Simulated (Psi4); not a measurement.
# ClHSb (SMILES [Cl][SbH]): UKT2/3-21G (DKH2)

What is the vertical ionisation energy of ClHSb at UKT2/3-21G (DKH2)? 

Program for the calculation: Psi4 1.11.

### Step 1. The structure to begin with

ClHSb: 3 atoms, total charge 0, spin state doublet. As SMILES, `[Cl][SbH]`. The coordinates come from a PBE0-D4/def2-TZVP relaxation.

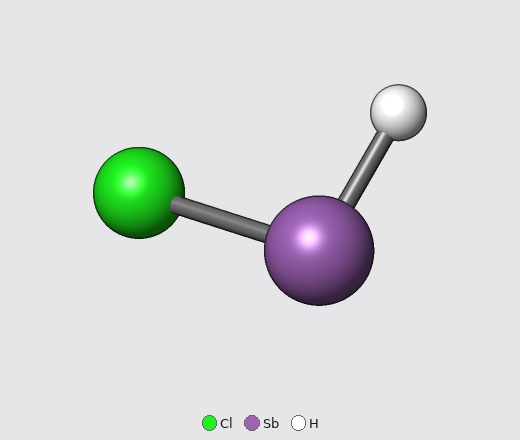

The structure, seen from a chosen angle (chlorine green, antimony purple, hydrogen white).

### Step 2. Energy and gradient at UKT2/3-21G (DKH2)

clhsb.xyz reads:

```xyz
3
ClHSb
Cl     1.433600     0.355900     0.815000
Sb    -0.627500     0.630800    -0.272300
H     -0.817000    -1.051500    -0.556000
```

job.py reads:

```python
import psi4

psi4.set_memory('1600 MB')
psi4.set_num_threads(1)
psi4.set_output_file('clhsb.out', False)

with open('clhsb.xyz') as f:
    atoms = ''.join(f.readlines()[2:])
m = psi4.geometry('0 2\n' + atoms + 'symmetry c1')

psi4.set_options({
    'basis': '3-21G',
    'reference': 'uks',
    'scf_type': 'direct',
    'relativistic': 'dkh',
    'dkh_order': 2,
})

e_tot, wfn = psi4.gradient('KT2', return_wfn=True)
print('gradient / Eh bohr^-1')
print(e_tot.np.round(6))
print(f'energy = {wfn.energy():.10f} Eh')
```

The run is started by

```bash
$ python job.py
```

clhsb.out:

```text
Psi4 1.11 release

Relativistic analytic gradients are not implemented yet, re-routing to finite differences.

         ----------------------------------------------------------
                                   FINDIF
         ----------------------------------------------------------

  Using finite-differences of energies to determine gradients.
    Generating geometries for use with 3-point formula.
    Displacement size will be 5.00e-03.
    Number of atoms is 3.
    Number of symmetric SALCs is 3.
    Translations projected? 1. Rotations projected? 1.
    Number of geometries (including reference) is 7.
 7 displacements needed ...

  //>>>>>>>>>>>>>>>>>>>>>>>>>>>>>>>>>>>//
  //    FiniteDifference Computations  //
  //<<<<<<<<<<<<<<<<<<<<<<<<<<<<<<<<<<<//

[... 217 lines left out ...]
   @UKS iter  15: -6878.58671376256461    1.49160e-03   1.22668e-03 ADIIS/DIIS
[... 202 lines left out ...]
   @UKS iter  13: -6877.86843583579139   -6.87787e+03   3.91014e-01 ADIIS
[... 154 lines left out ...]
   @DF-UKS iter  12: -6959.66761564986882   -8.18545e-12   2.39161e-09 DIIS
[... 182 lines left out ...]
   @DF-UKS iter   9: -6959.66757765291823   -3.80624e-08   4.89412e-07 DIIS
[... 182 lines left out ...]
   @DF-UKS iter   6: -6959.66756124647418   -4.33409e-04   4.78457e-05 DIIS
[... 193 lines left out ...]
   @DF-UKS iter   3: -6959.60816441120915   -9.15397e-02   5.38266e-03 ADIIS/DIIS
[... 182 lines left out ...]
   @DF-UKS iter SAD: -6952.86547620588772   -6.95287e+03   0.00000e+00
[... 129 lines left out ...]
 Dipole Z            :         -0.0000000            0.0000000           -0.0000000
[... 2 lines left out ...]
 ------------------------------------------------------------------------------------

	total time  =          3 seconds =       0.05 minutes

    Psi4 run time: 0:00:02.85

  //>>>>>>>>>>>>>>>>>>>>>>>>>>>>>>>>>>>//
  //      FiniteDifference Results     //
  //<<<<<<<<<<<<<<<<<<<<<<<<<<<<<<<<<<<//

  Computing gradient from energies.
    Using 3-point formula.
    Energy without displacement: -6878.5897321431
    Check energies below for precision!
    Forces are for mass-weighted, symmetry-adapted cartesians [a0].

     Coord      Energy(-1)        Energy(+1)            Force
        0  -6878.5897054242  -6878.5897594597     -0.0054035451
        1  -6878.5897349021  -6878.5897301571      0.0004744921
        2  -6878.5896959788  -6878.5897651587     -0.0069179917
         -------------------------------------------------------------

[set-up sections that repeat, and orbital energies of the middle runs, are left out above]
```

On the terminal:

```text
gradient / Eh bohr^-1
[[-0.027995  0.00343   0.      ]
 [ 0.026928 -0.010279  0.      ]
 [ 0.001067  0.006848  0.      ]]
energy = -6878.5897321431 Eh
```

Run time: 25 s. Hardware: 1 thread of Intel Xeon 6975P-C (Granite Rapids), shared host; peak memory 0.28 GiB.

### Step 3. The singlet cation

clhsb.py reads:

```python
import psi4

psi4.set_memory('1600 MB')
psi4.set_num_threads(1)
psi4.core.set_output_file('output.dat', False)

molecule = psi4.geometry("""
1 1
Cl
Sb 1 2.346471
H 2 1.716546 1 93.3673
symmetry c1
""")

options = {'reference': 'uks', 'scf_type': 'direct', 'relativistic': 'dkh', 'dkh_order': 2}
psi4.set_options(options)

energy_value, wavefunction = psi4.gradient('kt2/3-21G', molecule=molecule, return_wfn=True)
print('gradient / Eh bohr^-1')
print(energy_value.np.round(6))
print(f'energy = {wavefunction.energy():.10f} Eh')
```

The run is started by

```bash
$ python clhsb.py
```

output.dat:

```text
Psi4 1.11 release

Relativistic analytic gradients are not implemented yet, re-routing to finite differences.

   => Loading Basis Set <=

    Name: 3-21G
    Role: ORBITAL
    Keyword: BASIS

         ---------------------------------------------------------
                                   SCF
                              UKS Reference
                        1 Threads,   1525 MiB Core
         ---------------------------------------------------------

  ==> Geometry <==

    Molecular point group: c1
    Full point group: Cs

    Geometry (in Bohr), charge = 1, multiplicity = 1:

[... 180 lines left out ...]
   @UKS iter  16: -6878.27527638498032   -2.16518e-03   2.19776e-04 ADIIS/DIIS
[... 218 lines left out ...]
   @UKS iter  13: -6878.27278207005202   -7.18971e-01   4.59255e-03 ADIIS/DIIS
[... 169 lines left out ...]
   @DF-UKS iter  11: -6959.35188965543512   -9.09495e-13   9.27347e-10 DIIS
[... 181 lines left out ...]
   @DF-UKS iter   8: -6959.35186278589390   -1.06450e-06   3.94956e-06 DIIS
[... 165 lines left out ...]
   @DF-UKS iter   6: -6959.35181011730856   -1.80725e-03   2.11386e-04 ADIIS/DIIS
[... 181 lines left out ...]
   @DF-UKS iter   3: -6958.78061806939968    4.57443e-01   1.69236e-02 ADIIS/DIIS
[... 181 lines left out ...]
   @DF-UKS iter SAD: -6952.86774424533814   -6.95287e+03   0.00000e+00
[... 129 lines left out ...]
 Dipole Z            :          0.0000000            0.0000000            0.0000000
[... 2 lines left out ...]
 ------------------------------------------------------------------------------------

	total time  =          3 seconds =       0.05 minutes

    Psi4 run time: 0:00:02.84

  //>>>>>>>>>>>>>>>>>>>>>>>>>>>>>>>>>>>//
  //      FiniteDifference Results     //
  //<<<<<<<<<<<<<<<<<<<<<<<<<<<<<<<<<<<//

  Computing gradient from energies.
    Using 3-point formula.
    Energy without displacement: -6878.2753894403
    Check energies below for precision!
    Forces are for mass-weighted, symmetry-adapted cartesians [a0].

     Coord      Energy(-1)        Energy(+1)            Force
        0  -6878.2753862693  -6878.2753922465     -0.0005977200
        1  -6878.2753825747  -6878.2753966038     -0.0014029037
        2  -6878.2754202537  -6878.2753545625      0.0065691196
         -------------------------------------------------------------

[set-up sections that repeat, and orbital energies of the middle runs, are left out above]
```

On the terminal:

```text
gradient / Eh bohr^-1
[[-0.000433 -0.007174  0.      ]
 [ 0.007024  0.007379  0.      ]
 [-0.006591 -0.000205  0.      ]]
energy = -6878.2753894403 Eh
```

Run time: 24 s. Hardware: 1 thread of Intel Xeon 6975P-C (Granite Rapids), shared host; peak memory 0.28 GiB.

### Step 4. Summary of results

Level: UKT2/3-21G (DKH2).

| quantity | value |
| --- | --- |
| doublet ClHSb: total energy | -6878.58973 Eh |
| doublet ClHSb: dipole moment | 2.77 D |
| doublet ClHSb: ⟨S²⟩ | 0.752 |
| doublet ClHSb: largest force on an atom | 1.482 eV/Å |
| singlet cation: total energy | -6878.27539 Eh |
| singlet cation: largest force on an atom | 0.524 eV/Å |
| vertical ionisation energy (to the singlet cation) | 8.554 eV |

What this shows: Removing an electron at fixed nuclei costs 8.55 eV (197 kcal/mol). The largest force (doublet ClHSb) is 1.48 eV/Å: the shape isn't a stationary point for this species at this level. The basis (doublet ClHSb) was contracted for non-relativistic atoms, which limits what the relativistic Hamiltonian can do in the core. The basis (singlet cation) was contracted for non-relativistic atoms, which limits what the relativistic Hamiltonian can do in the core.
